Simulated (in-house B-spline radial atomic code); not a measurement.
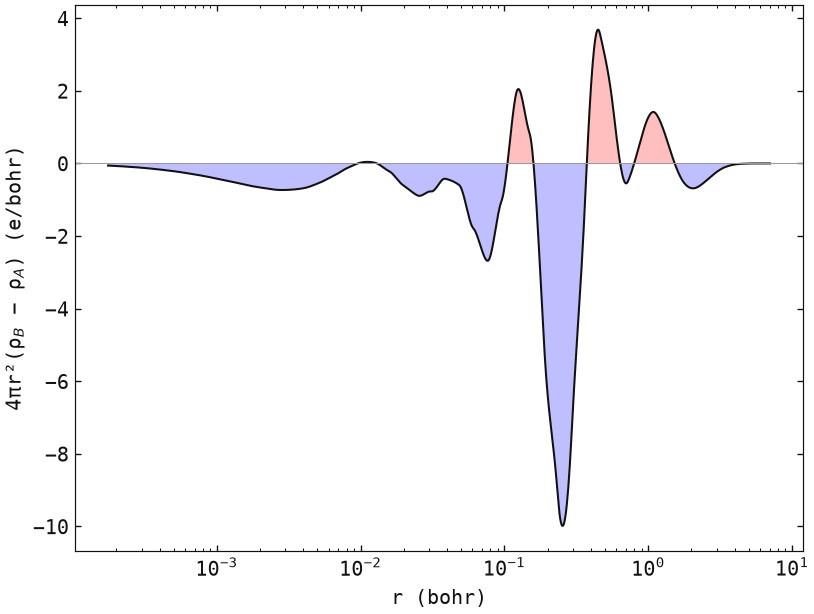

Two charge states of flerovium were computed: Fl³⁺ in [Xe] 4f14 5d10 5f14 6s2 6p5 6d10 7s2 (6p1/2: 2, 6p3/2: 3); Fl⁴⁺ in [Ar] 3d10 4s1 4p6 4d9 4f14 5s2 5p6 5d10 5f14 6s2 6p6 6d10 7s2 (4d3/2: 4, 4d5/2: 5). Level of theory: Dirac-Hartree-Fock, average of configuration, Fermi nucleus, basis-set limit. Computed with an in-house B-spline radial code.

The plot shows the radial density of run B less that of run A; on the logarithmic r axis, areas aren't charges.

Assign A and B and describe the change of the density.

A is Fl³⁺ in [Xe] 4f14 5d10 5f14 6s2 6p5 6d10 7s2 (6p1/2: 2, 6p3/2: 3); B is Fl⁴⁺ in [Ar] 3d10 4s1 4p6 4d9 4f14 5s2 5p6 5d10 5f14 6s2 6p6 6d10 7s2 (4d3/2: 4, 4d5/2: 5). B holds 1.2 electrons more than A where the difference is positive (most at r = 0.45 bohr) and 2.2 electrons fewer where it is negative (most at r = 0.25 bohr), a net change of −1. The energy of B less that of A is 4943 eV.

Cost: of two timed runs behind this, the shorter needed 2 s of wall time and the longer 2.1 s, on one thread (processor not recorded).
